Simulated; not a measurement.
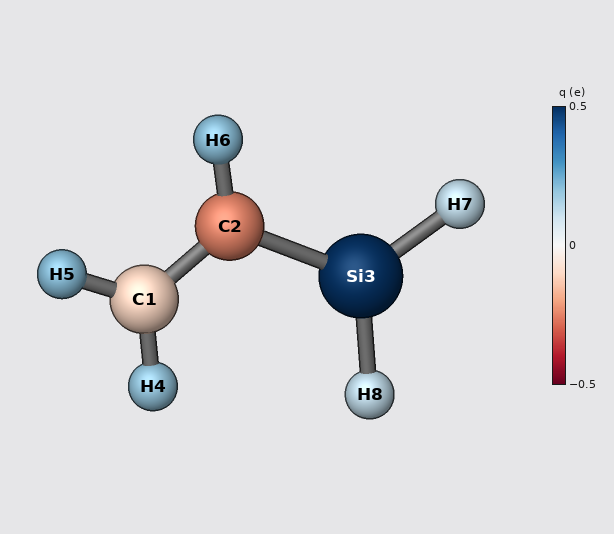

Atoms are coloured by their Mulliken charges. The species has charge +1 and is a spin singlet. The geometry was computed by an optimisation with PBE0-D4/def2-TZVP. No frequency run is at hand to confirm it as a minimum. Level of theory: RKS PBE0-D4/def2-TZVP.

Give the Mulliken charges atom by atom.

| atom | value (e) |
| --- | --- |
| C1 | −0.10 |
| C2 | −0.25 |
| Si3 | 0.50 |
| H4 | 0.19 |
| H5 | 0.21 |
| H6 | 0.21 |
| H7 | 0.12 |
| H8 | 0.12 |

Mulliken values depend strongly on the basis set and can even reverse the polarity of a bond.

The PBE0-D4/def2-TZVP run behind this (8 atoms in its input) took 13 s of wall time on 2 threads of Arm Neoverse V2. The host was shared, so the time is rough. The program was a development build.
